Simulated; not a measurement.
**Geometry relaxation, with input and output: PaSb**

PaSb (4 atoms in the cell), computed with DFT PBEsol, scalar-relativistic, plane waves, PAW, spin-polarised.

The structure was built on a prototype by a generator; it need not be a known phase. It belongs to a series of runs on one base structure; here: volume 26.466 Å³/atom. Figures and captions count atoms from 1; the log counts them from 0 in places.

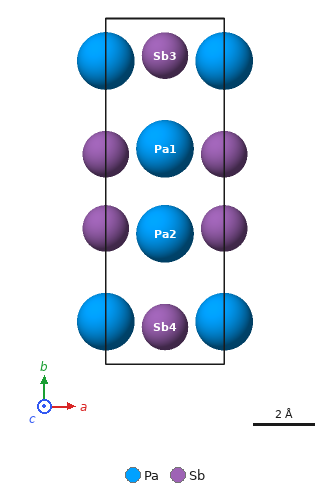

Fig. 1: The structure as given in the input (spheres-only view of the cell 2 times as large as that of the calculation, set on its symmetry axes, along the c axis; atoms are numbered from 1 in the order of the input).

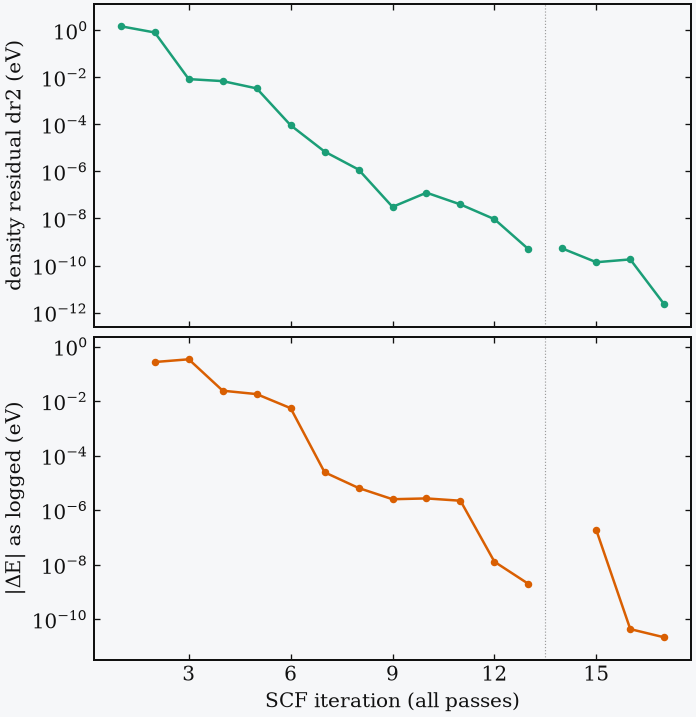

Fig. 2: Convergence of the self-consistent field: density residual dr2 and size of the energy change against the SCF iteration. The dotted lines part the SCF passes of the relaxation: geometry steps, rejected trials and re-solves on a re-selected basis. The passes take 13 and 4 iterations.

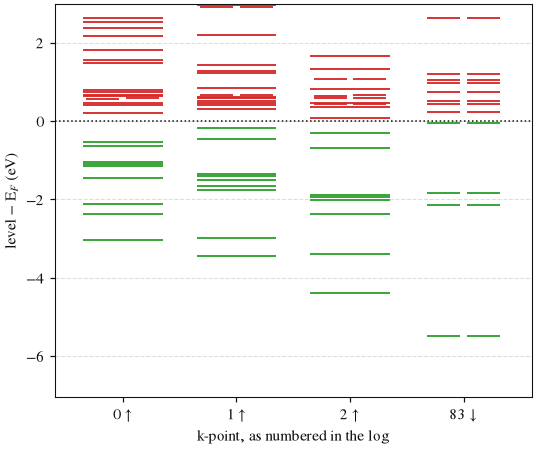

Fig. 3: Kohn–Sham levels near the Fermi level (dotted) at the few k-points that the log prints; levels within 0.02 eV of each other stand side by side. The system is metallic on the full mesh.

The input and output of the run follow.

## Input
```yaml
crystal:
  lattice:
    - [1.9526853733, -5.7009227528, 0.0]
    - [1.9526853733, 5.7009227528, 0.0]
    - [0.0, 0.0, 4.7548757654]
  atoms:
    - { symbol: Pa, position: [0.877065984, 0.122934016, 0.25], spin: 0.17 }
    - { symbol: Pa, position: [0.122934016, 0.877065984, 0.75], spin: 0.17 }
    - { symbol: Sb, position: [0.6074282551, 0.3925717449, 0.25] }
    - { symbol: Sb, position: [0.3925717449, 0.6074282551, 0.75] }
basis:
  ecutwfc: 420
  ecutrho_ratio: 4
kpoints:
  mp_grid: { grid: [8, 8, 6] }
hamiltonian:
  xc: pbesol
scf:
  occupations: { method: gaussian, width: 0.05 }
output:
  forces: true
  stress: true
  eigenvalues: true
  populations: true
magnetization:
  spin_polarized: true
relax:
  f_tol: 0.01
  max_steps: 40
  cell: { stress_tol: 0.1, fix: [volume] }
```

Launched with:
```bash
dft run input.yaml --threads 4 --pin off --max-ram 4096MiB --backend cpu --events-out ev --progress --plain --runs-dir out
```

## The program's output
```
Warning: where an SCF of this run starts from atoms to list the orders of its open shells, Pa (sites 0, 1, from 0) starts with 1.24 μB on its 5f shell, in the place of the 0.17 μB that the deck gives it: an open f shell starts with all that it can hold by Hund's first rule. To start from spheres of the given moment, type scf.initial_density.shell_occupations: []
Pa: projections on atomic orbitals take those of the free atom [Xe 4f14 5d10] 5f2 6s2 6p6 6d1 7s2, of charge +0.00 (hamiltonian.pseudopotentials.projection_atoms); the dataset's partial waves leave at most 6.5e-5 of an orbital's norm unspanned inside its sphere
band count auto-derived: 46 (N_el = 56.0; filled up to band 28; 34 by the electrons, moments and atoms)
Engine: dft, x86_64-unknown-linux-gnu
Pseudopotentials: kind: paw
Pseudopotential: Pa, paw, valence charge 13, recommended cutoff 420 eV (normal), Pa.paw
Pseudopotential: Sb, paw, valence charge 15, recommended cutoff 420 eV (normal), Sb.paw
Functional definition: PBEsol
  exchange = pbesol_x
  correlation = pbesol_c
Crystal: 4 atoms, lattice volume = 105.864 Å³
Basis set: ecut = 420 eV, 2059 PW (Γ), exchange–correlation on 90×90×64 points (8 copies of the dense FFT grid, shifted against one another)
Bands: 46, of which v1, the nominal top of the filled ones, is band 28 counted from 1 (27 counted from 0)
Symmetry: 8 space group operations
Space group: Cmcm (ITA 63), of the structure as read, at distance tolerance 4.7e-5 Å
Magnetic group: BNS 63.457 (UNI 555), of the structure as read, at distance tolerance 4.7e-5 Å
k-points: 84 of 384
Non-local potential: Pa, projectors of the file, l = 0: 3, l = 1: 2, l = 2: 2, l = 3: 3
Non-local potential: Sb, projectors of the file, l = 0: 2, l = 1: 2, l = 2: 2, l = 3: 2
PAW form: soft (Blöchl's): semilocal exchange-correlation on the pseudo side does not see the compensation charge
PAW frozen core: Pa, regenerated for the run's functional, and the local potential with it (the file was generated under x = pbe(κ = 0.804, μ = 0.2195149727645171), c = pbe(β = 0.06672455060314922))
PAW frozen core: Sb, regenerated for the run's functional, and the local potential with it (the file was generated under x = pbe(κ = 0.804, μ = 0.2195149727645171), c = pbe(β = 0.06672455060314922))
PAW one-centre angular grid: Pa, 590 points (default); XC on 64 Gauss nodes
PAW one-centre angular grid: Sb, 590 points (default); XC on 64 Gauss nodes
Initial density: superposition of atomic densities (chi_scale 0.1, normalization cell)
Starting moments: Σ|m| = 0.34 μB on 2 of 4 sites
Initial wavefunctions: pseudopotential atomic-orbital guess
Functional: x = pbesol(κ = 0.804, μ = 0.12345679012345678), c = pbesol(β = 0.046)
iter 1 solved again at ethr=2.66e-3 eV; its pass at ethr=3.10e-3 eV (dr2=1.49e0 eV) is discarded
SCF iter   1: F=—  HF=-39751.981595 eV  |F-HF|=—  |Δ(HF+E_count)|=         —  Δρ=4.63e-2 (↑4.63e-2 ↓2.56e-2)  dr2=1.49e0  dr2_m=1.14e0  M=0.668 μB ∫|m|=0.725 μB  β_m=0.30  ethr=2.66e-3  ⟨swp⟩=1.0  Hψ=42236  notcnv=0
Mixer restart at iter 1: flushing history
preconditioner: auto → Kerker (q_TF=auto, 2.454 Å⁻¹)  [metal: Δε(μ)=0.004 eV  Ē_g=10.721 eV  σ=0.050 eV  W_gap=0.05  n_scr=26 (ndim 8)  ℏωp=20.4 eV  f_vac=0.000  D(μ)=7.52/eV (n_scr^D=92)]
spin=Collinear: Kerker preconditioning applied to the charge; magnetization (m = ρ↑ − ρ↓) channel mixes plain (no charge-response kernel on spin).
SCF iter   2: F=—  HF=-39751.711243 eV  |F-HF|=—  |Δ(HF+E_count)|=   2.70e-1  Δρ=3.37e-2 (↑3.37e-2 ↓1.85e-2)  dr2=8.10e-1  dr2_m=5.98e-1  M=0.610 μB ∫|m|=0.661 μB  β_m=0.65  ethr=2.66e-3  ⟨swp⟩=2.0  Hψ=10653  notcnv=0
SCF iter   3: F=—  HF=-39751.370749 eV  |F-HF|=—  |Δ(HF+E_count)|=   3.40e-1  Δρ=1.96e-3 (↑1.65e-3 ↓1.96e-3)  dr2=8.44e-3  dr2_m=5.01e-4  M=0.426 μB ∫|m|=0.453 μB  β_m=0.81  ethr=1.45e-3  ⟨swp⟩=2.7  Hψ=15053  notcnv=0
SCF iter   4: F=—  HF=-39751.394733 eV  |F-HF|=—  |Δ(HF+E_count)|=   2.40e-2  Δρ=1.43e-3 (↑1.08e-3 ↓1.43e-3)  dr2=6.93e-3  dr2_m=8.89e-5  M=0.395 μB ∫|m|=0.415 μB  β_m=0.90  ethr=1.51e-5  ⟨swp⟩=2.0  Hψ=15246  notcnv=0  defer=1446
SCF iter   5: F=—  HF=-39751.412748 eV  |F-HF|=—  |Δ(HF+E_count)|=   1.80e-2  Δρ=7.92e-4 (↑7.92e-4 ↓7.78e-4)  dr2=3.40e-3  dr2_m=6.84e-6  M=0.382 μB ∫|m|=0.400 μB  β_m=0.95  ethr=1.24e-5  ⟨swp⟩=2.0  Hψ=14010  notcnv=0  defer=1446
SCF iter   6: F=—  HF=-39751.418233 eV  |F-HF|=—  |Δ(HF+E_count)|=   5.49e-3  Δρ=1.67e-4 (↑1.67e-4 ↓1.20e-4)  dr2=9.19e-5  dr2_m=2.95e-6  M=0.380 μB ∫|m|=0.397 μB  β_m=0.92  ethr=6.06e-6  ⟨swp⟩=2.0  Hψ=14010  notcnv=0  defer=1454
SCF iter   7: F=—  HF=-39751.418209 eV  |F-HF|=—  |Δ(HF+E_count)|=   2.45e-5  Δρ=6.50e-5 (↑5.02e-5 ↓6.50e-5)  dr2=7.00e-6  dr2_m=1.97e-6  M=0.383 μB ∫|m|=0.400 μB  β_m=0.96  ethr=1.64e-7  ⟨swp⟩=2.0  Hψ=12553  notcnv=0  defer=1454
SCF iter   8: F=—  HF=-39751.418215 eV  |F-HF|=—  |Δ(HF+E_count)|=   6.51e-6  Δρ=3.83e-5 (↑3.75e-5 ↓3.83e-5)  dr2=1.20e-6  dr2_m=1.21e-6  M=0.387 μB ∫|m|=0.404 μB  β_m=0.98  ethr=1.25e-8  ⟨swp⟩=2.0  Hψ=12528  notcnv=0  defer=1454
SCF iter   9: F=—  HF=-39751.418218 eV  |F-HF|=—  |Δ(HF+E_count)|=   2.52e-6  Δρ=3.42e-5 (↑3.42e-5 ↓3.14e-5)  dr2=3.11e-8  dr2_m=1.04e-6  M=0.392 μB ∫|m|=0.409 μB  β_m=0.99  ethr=2.15e-9  ⟨swp⟩=3.0  Hψ=13328  notcnv=0  defer=1454
SCF iter  10: F=—  HF=-39751.418221 eV  |F-HF|=—  |Δ(HF+E_count)|=   2.70e-6  Δρ=2.48e-5 (↑2.48e-5 ↓1.86e-5)  dr2=1.25e-7  dr2_m=4.43e-7  M=0.399 μB ∫|m|=0.417 μB  β_m=0.99  ethr=5.55e-11  ⟨swp⟩=3.1  Hψ=17322  notcnv=0  defer=1454
SCF iter  11: F=—  HF=-39751.418223 eV  |F-HF|=—  |Δ(HF+E_count)|=   2.22e-6  Δρ=3.34e-6 (↑3.34e-6 ↓2.94e-6)  dr2=3.95e-8  dr2_m=5.98e-10  M=0.411 μB ∫|m|=0.430 μB  β_m=1.00  ethr=5.55e-11  ⟨swp⟩=3.8  Hψ=17722  notcnv=0  defer=1454
iter 12 did not close the SCF: its close was put off for a magnetic moment that had not settled (scf_convergence_deferred on its scf_iter line)
SCF iter  12: F=-39751.418223 eV  HF=-39751.418223 eV  |F-HF|=7.09e-9  |Δ(HF+E_count)|=   1.29e-8  Δρ=1.58e-6 (↑9.80e-7 ↓1.58e-6)  dr2=9.35e-9  dr2_m=4.62e-10  M=0.411 μB ∫|m|=0.430 μB  β_m=0.96  ethr=5.55e-11  ⟨swp⟩=6.5  Hψ=32454  notcnv=0
SCF iter  13: F=-39751.418223 eV  HF=-39751.418223 eV  |F-HF|=2.84e-10  |Δ(HF+E_count)|=   1.99e-9  Δρ=2.92e-7 (↑2.71e-7 ↓2.92e-7)  dr2=4.98e-10  dr2_m=1.06e-11  M=0.412 μB ∫|m|=0.430 μB  ethr=1.67e-11  ⟨swp⟩=2.0  Hψ=22460  notcnv=0
SCF 1 converged in 13 iterations: F = -39751.418223 eV  dr2 = 4.98e-10
  greatest PAW one-centre occupation: 0.997 electrons in one spin orbital (limit 2), on the Sb atom at site 3 (counted from 0), in its partial waves of l = 2
relax step   1: F+E_penalty+E_count = -39751.41822283 eV  Δ(F+E_penalty+E_count) = +0.000e0 eV  max|allowed force component| = 8.898e-3 eV/Å  Δτ_max = 0.0000 Å  P = +0.022 GPa  Ω = 105.864 Å³  fix = [volume]  reactions: volume +0.022 GPa  (13 SCF iters, dr2 threshold 1.00e-7 eV, accepted)
Initial density: handed on by an earlier stage of this run
Starting moments: Σ|m| = 0.34 μB on 2 of 4 sites; this step starts from the density that it was given
Initial wavefunctions: pseudopotential atomic-orbital guess (no wavefunctions were taken with the density)
iter 1 solved again at ethr=1.20e-7 eV; its pass at ethr=3.10e-3 eV (dr2=6.74e-5 eV) is discarded
SCF iter   1: F=—  HF=-39751.418223 eV  |F-HF|=—  |Δ(HF+E_count)|=         —  Δρ=4.07e-7 (↑4.07e-7 ↓3.27e-7)  dr2=5.29e-10  dr2_m=4.20e-11  M=0.412 μB ∫|m|=0.430 μB  β_m=0.65  ethr=1.20e-7  ⟨swp⟩=3.2  Hψ=52181  notcnv=0
eigensolver tolerance schedule: the retry pair's looser diagonalisation over-reported the residual by 127389.77 of it (diagonalisation noise at an unbounded share of the residual, at the tolerance the schedule requests for it); recorded, not acted on — ethr = c·dr2/N_el stays at c = 1.0e-1
preconditioner: auto → Kerker (q_TF=auto, 2.454 Å⁻¹)  [metal: Δε(μ)=0.003 eV  Ē_g=10.702 eV  σ=0.050 eV  W_gap=0.03  n_scr=26 (ndim 8)  ℏωp=20.4 eV  f_vac=0.000  D(μ)=7.83/eV (n_scr^D=100)]
spin=Collinear: Kerker preconditioning applied to the charge; magnetization (m = ρ↑ − ρ↓) channel mixes plain (no charge-response kernel on spin).
SCF iter   2: F=—  HF=-39751.418223 eV  |F-HF|=—  |Δ(HF+E_count)|=   1.86e-7  Δρ=2.42e-7 (↑1.69e-7 ↓2.42e-7)  dr2=1.38e-10  dr2_m=1.29e-11  M=0.412 μB ∫|m|=0.430 μB  β_m=0.49  ethr=1.00e-12  ⟨swp⟩=4.0  Hψ=19631  notcnv=0
SCF iter   3: F=—  HF=-39751.418223 eV  |F-HF|=—  |Δ(HF+E_count)|=  4.37e-11  Δρ=1.99e-7 (↑1.97e-7 ↓1.99e-7)  dr2=1.82e-10  dr2_m=5.14e-12  M=0.412 μB ∫|m|=0.430 μB  β_m=0.74  ethr=1.00e-12  ⟨swp⟩=1.0  Hψ=7728  notcnv=0
SCF iter   4: F=-39751.418223 eV  HF=-39751.418223 eV  |F-HF|=7.28e-12  |Δ(HF+E_count)|=  2.18e-11  Δρ=4.30e-8 (↑3.78e-8 ↓4.30e-8)  dr2=2.24e-12  dr2_m=1.25e-12  M=0.412 μB ∫|m|=0.430 μB  ethr=1.00e-12  ⟨swp⟩=3.5  Hψ=23190  notcnv=0
SCF 2 converged in 4 iterations: F = -39751.418223 eV  dr2 = 2.24e-12
relax step   2: F+E_penalty+E_count = -39751.41822284 eV  Δ(F+E_penalty+E_count) = -2.838e-10 eV  max|allowed force component| = 8.888e-3 eV/Å  Δτ_max = 0.0000 Å  P = +0.022 GPa  Ω = 105.864 Å³  fix = [volume]  reactions: volume +0.022 GPa  stress off target by 3.58e-2 GPa on what of the cell is left free  SCF on the basis re-selected at this cell (its energy is not comparable with the rows above)  (4 SCF iters)
basis re-selected at this cell: Δ(F+E_penalty+E_count) = -2.838e-10 eV, ΔP = -0.000 GPa vs the last step (what re-selecting the basis moved, of the pressure what is left beyond the Pulay correction that the steps carried, after the strain that the cell walked since its last selection, with what the two solves' SCF thresholds leave and, on support functions, any second-order correction that the steps lacked; it is no measure of the basis error at this ecutwfc). This SCF's stress stands 3.58e-2 GPa from its target on what of the cell is left free (relax.cell.stress_tol is 1.00e-1 GPa) and its largest allowed force component is 8.89e-3 eV/Å (relax.f_tol is 1.00e-2 eV/Å): within both
SCF converged after 4 iterations
Magnetization: 0.4116 μB (28.2058 up, 27.7942 down)
Absolute magnetization: 0.4305 μB (∫|ρ↑−ρ↓|, with the PAW one-centre terms)
Spin contamination: 0.0094 ħ² per cell (⟨S²⟩ above its minimum at these occupations)
Per-site moments (μB) at R_I (Å): [(0.14477320067435034, 1.2681766875519462), (0.14477320067435034, 1.2681766875519462), (-0.0028887168385760037, 1.2681766875519462), (-0.0028887168385759547, 1.2681766875519462)]
Free energy (F): -39751.418223 eV
Harris-Foulkes:  -39751.418223 eV  (|F-HF|=7.28e-12)
Internal energy: -39751.408438 eV  (E = F + TS)
E sigma→0 (E₀):  -39751.413330 eV
Entropy (-TS):   -0.009785 eV (-2.446 meV/atom)
Fermi energy:    15.392043 eV
--- Per-component energies (eV) ---
  E_band       = -175.223835
  E_kinetic    = 915.045900
  E_local      = -3668.227899  (includes V_loc(G=0)·N_el)
  E_nonlocal   = 1117.553707
  E_hartree    = 1607.563512
  E_xc         = -743.885174
  E_vxc        = -552.104537  (∫ρ·V_xc dr)
  E_paw        = -33566.382439  (= ΣΔE_a)
  E_vpaw       = -1202.618062  (= ΣTr[D̂ρ^β])
  E_aug_tail   = 0.000004  (compensation charges beyond the density's cutoff)
  E_ewald      = -5414.055288
  E_core_change = 0.979239  (= ΣΔE_core)
  E_smearing   = -0.009785  (= −TS)
  E_closure    = 0.000000  (closes the sum)
  Σ components = -39751.418223   (vs F -39751.418223, Δ=0.00e0)
--- Forces (eV/Å), atoms counted from 1 ---
  atom   1  Pa    -0.00000000     0.00888819     0.00000000
  atom   2  Pa     0.00000000    -0.00888819     0.00000000
  atom   3  Sb     0.00000000     0.00351402     0.00000000
  atom   4  Sb    -0.00000000    -0.00351402     0.00000000
  max |Σ_I F_I| component: 5.55e-17 eV/Å
--- Stress (GPa, compression-positive) ---
       -0.013756      -0.000000       0.000000
       -0.000000       0.030427      -0.000000
        0.000000      -0.000000       0.049598
  P = ⅓ Tr σ = 0.0221 GPa (0.221 kbar)
--- Band table (eV; the first three rows and the last of 168) ---
  k-point 0 ↑: bands = ["-26.9119", "-26.8580", "-13.1515", "-13.1436", "-13.1320", "-13.1307", "-13.1230", "-13.1075", "-13.0994", "-13.0907", "-13.0791", "-13.0755", "-3.8060", "-3.7083", "-3.2490", "-3.1802", "-3.1356", "-3.0876", "4.2369", "5.9322", "12.3442", "13.0067", "13.2800", "13.9259", "14.2421", "14.2908", "14.3374", "14.7495", "14.8480", "15.5976", "15.7892", "15.8386", "15.9625", "15.9675", "16.0292", "16.0580", "16.1181", "16.1699", "16.8746", "16.9465", "17.2129", "17.5639", "17.7500", "17.9149", "18.0137", "18.4458"]
  k-point 1 ↑: bands = ["-26.9078", "-26.8611", "-13.1523", "-13.1453", "-13.1335", "-13.1278", "-13.1261", "-13.1059", "-13.0993", "-13.0925", "-13.0790", "-13.0767", "-3.7695", "-3.7295", "-3.3211", "-3.1658", "-3.1286", "-3.1271", "4.5357", "6.1136", "11.9459", "12.4000", "13.6315", "13.7229", "13.8726", "13.9989", "14.0309", "14.9341", "15.2009", "15.7079", "15.8098", "15.8560", "15.9085", "15.9673", "16.0043", "16.0629", "16.0630", "16.2312", "16.6203", "16.6658", "16.8290", "17.5867", "18.2854", "18.2935", "18.3452", "18.4210"]
  k-point 2 ↑: bands = ["-26.8969", "-26.8699", "-13.1533", "-13.1492", "-13.1359", "-13.1318", "-13.1200", "-13.1032", "-13.0995", "-13.0990", "-13.0788", "-13.0782", "-3.7556", "-3.7015", "-3.4380", "-3.2410", "-3.1345", "-3.1120", "5.2922", "6.3899", "11.0021", "11.9979", "13.0067", "13.3649", "13.4526", "13.4925", "14.7102", "15.0795", "15.4676", "15.7534", "15.8120", "15.8303", "15.8546", "15.9728", "15.9843", "16.0332", "16.0440", "16.2119", "16.4563", "16.4572", "16.7134", "17.0510", "18.5442", "18.7040", "18.9199", "19.0012"]
  k-point 83 ↓: bands = ["-26.8041", "-26.8041", "-13.1569", "-13.1569", "-13.1356", "-13.1356", "-13.1105", "-13.1105", "-13.1023", "-13.1023", "-13.0794", "-13.0794", "-3.9324", "-3.9324", "-3.0490", "-3.0490", "-3.0028", "-3.0028", "6.6763", "6.6763", "9.9074", "9.9074", "13.2368", "13.2368", "13.5489", "13.5489", "15.3486", "15.3486", "15.6232", "15.6232", "15.8145", "15.8145", "15.8918", "15.8918", "16.1260", "16.1260", "16.3679", "16.3679", "16.4310", "16.4310", "16.5964", "16.5964", "18.0282", "18.0282", "19.8075", "19.8075"]
--- Relaxed structure (1 steps of the walk, 1 accepted, 1 SCFs on fresh bases) ---
  F+E_penalty+E_count = -39751.41822284 eV   max|allowed force component| = 8.888e-3 eV/Å   (the final SCF, on the basis selected at the relaxed cell)
  cell:  # Å, volume = 105.8636 Å³
    - [1.9526853733, -5.7009227528, 0.0]
    - [1.9526853733, 5.7009227528, 0.0]
    - [0.0, 0.0, 4.7548757654]
  atoms:
    - { symbol: Pa, position: [0.877065984, 0.12293401599999987, 0.24999999999999997] }
    - { symbol: Pa, position: [0.12293401599999987, 0.877065984, 0.7499999999999999] }
    - { symbol: Sb, position: [0.6074282550999999, 0.39257174489999996, 0.24999999999999997] }
    - { symbol: Sb, position: [0.39257174489999996, 0.6074282550999999, 0.7499999999999999] }
--- Löwdin populations: 4 sites ---
  site symbol       q [e]    m [muB]
     0     Pa     13.4708     0.2131
     1     Pa     13.4708     0.2131
     2     Sb     14.4786    -0.0087
     3     Sb     14.4786    -0.0087
  spilling = 0.001805 (of n_electrons = 56.000000)
```

## File populations.tsv
```
# site	symbol	l	j	q_up	q_dn
# orbitals = lowdin
# n_electrons = 56.000000
# spilling = 0.001805
# projection_atom_Pa: [Xe 4f14 5d10] 5f2 6s2 6p6 6d1 7s2
0	Pa	0_6S	-	0.954212	0.954200
0	Pa	0_7S	-	0.280638	0.275969
0	Pa	1_6P	-	2.975810	2.974791
0	Pa	2_6D	-	1.725109	1.655515
0	Pa	3_5F	-	0.906209	0.768379
1	Pa	0_6S	-	0.954212	0.954200
1	Pa	0_7S	-	0.280638	0.275969
1	Pa	1_6P	-	2.975810	2.974791
1	Pa	2_6D	-	1.725109	1.655515
1	Pa	3_5F	-	0.906209	0.768379
2	Sb	0_5S	-	0.673285	0.674342
2	Sb	1_5P	-	1.567808	1.575542
2	Sb	2_4D	-	4.993893	4.993763
3	Sb	0_5S	-	0.673285	0.674342
3	Sb	1_5P	-	1.567808	1.575542
3	Sb	2_4D	-	4.993893	4.993763
```

## Trajectory as extended XYZ (Å, eV, eV/Å), 2 frames, from step=1 to step=2
```
4
Lattice="1.9527 -5.7009 0.0000 1.9527 5.7009 0.0000 0.0000 0.0000 4.7549" Properties=species:S:1:pos:R:3:forces:R:3 step=1 energy=-39751.41822 pressure_GPa=0.02
Pa    1.9527   -4.2992    1.1887    0.0000   0.0089   0.0000
Pa    1.9527    4.2992    3.5662    0.0000  -0.0089   0.0000
Sb    1.9527   -1.2249    1.1887    0.0000   0.0035   0.0000
Sb    1.9527    1.2249    3.5662    0.0000  -0.0035   0.0000
4
Lattice="1.9527 -5.7009 0.0000 1.9527 5.7009 0.0000 0.0000 0.0000 4.7549" Properties=species:S:1:pos:R:3:forces:R:3 step=2 energy=-39751.41822 pressure_GPa=0.02
Pa    1.9527   -4.2992    1.1887    0.0000   0.0089   0.0000
Pa    1.9527    4.2992    3.5662    0.0000  -0.0089   0.0000
Sb    1.9527   -1.2249    1.1887    0.0000   0.0035   0.0000
Sb    1.9527    1.2249    3.5662    0.0000  -0.0035   0.0000
```

## Summary

| quantity | value |
| --- | --- |
| outcome | converged |
| space group (tolerance 0.01 Å) | Cmcm (63) |
| electrons treated | 56 |
| free energy | −39751.4182 eV |
| Fermi energy | 15.392 eV |
| gap on the k-point mesh | none (metallic) |
| net moment of the cell | 0.41 μB |
| integrated absolute moment | 0.43 μB |
| pressure | 0.02 GPa |
| final volume | 105.86 Å³ |
| largest force (length of the vector) at the end | 0.009 eV/Å |
| final cell | a = 6.026 Å, b = 6.026 Å, c = 4.755 Å, α = 90.00°, β = 90.00°, γ = 142.19° |
| hardware | 4 threads of AMD EPYC (Zen 3), 24 GiB of memory available, shared host |
| wall time | 31 s (CPU time 1.8 min) |
| peak memory | 1 GiB |

## Remarks

Spin–orbit coupling is left out, which matters for Pa.
